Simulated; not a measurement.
# P₂HF (singlet): trial inputs and their diagnosis

2 inputs are run for P₂HF (singlet) as typed; the log has to tell whether the result can be used and what must change.

Computed with an electronic-structure code, Gaussian basis. Level: the settings change from run to run.

16 further runs of the same task are left out: 6 for a known fault of the program, 2 that didn't finish, 8 set aside as unsound or not needed.

## Step 1: The system

The geometry is a PBE0/def2-TZVP stationary point (not a proven minimum).

4 atoms, charge 0, spin multiplicity 1.

Atoms are counted from 1 here; the program's logs count them from 0.

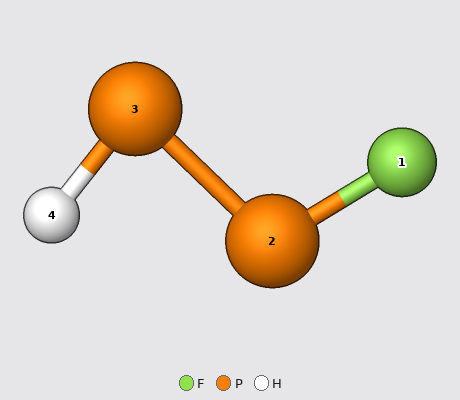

The structure; fluorine green, phosphorus orange, hydrogen white; atoms are numbered from 1 in the order of the file.

## Step 2: Input 1

Contents of in.yaml:

```yaml
crystal:
  periodic: [false, false, false]
  atoms:
    - {symbol: F, position_ang: [0.000000, -0.589763, 1.517276]}
    - {symbol: P, position_ang: [0.000000, 0.613588, 0.461526]}
    - {symbol: P, position_ang: [0.000000, -0.285990, -1.332319]}
    - {symbol: H, position_ang: [0.000000, 1.049295, -1.839497]}
basis:
  gaussian: {orbitals: def2-SVPD}
magnetization: {spin_polarized: false}
correlation: {method: fic_mrcisd_q, electrons: valence}
```

Command:

```sh
$ dft run in.yaml --threads 1 --pin off --events-out ev --progress --plain --max-ram 2393MiB
```

The program printed:

```text
Error: this correlation method needs an active space: name one as the reference
```

Wall time 0.06 s (1 thread of Intel Xeon at 2.50GHz, shared host).

**Diagnosis.** The run was refused. This method needs an active space and has none. Fix: add an active_space block.

## Step 3: Input 2

Contents of in.yaml:

```yaml
crystal:
  periodic: [false, false, false]
  atoms:
    - {symbol: F, position_ang: [0.000000, -0.589763, 1.517276]}
    - {symbol: P, position_ang: [0.000000, 0.613588, 0.461526]}
    - {symbol: P, position_ang: [0.000000, -0.285990, -1.332319]}
    - {symbol: H, position_ang: [0.000000, 1.049295, -1.839497]}
basis:
  gaussian: {orbitals: def2-SVP}
correlation: {active_space: {window: {electrons: 2, orbitals: 2}, places: [1, 2]}}
scf: {lower_state_search: light}
```

Same command.

The program printed:

```text
Error: invalid value for `correlation.active_space`: name one of window, places and ras
```

Wall time 0.06 s (1 thread of Intel Xeon at 2.50GHz, shared host).

What is wrong: The run was refused. The active space is defined twice. Cure: keep one definition.

## Step 4: How the runs ended

| input | level | ended | cause | time |
| --- | --- | --- | --- | --- |
| 1 | 'fic_mrcisd_q'/def2-SVPD | refused | this method needs an active space and has none | 0.06 s |
| 2 | CASSCF(2,2)/def2-SVP | refused | the active space is defined twice | 0.06 s |

2 refused.
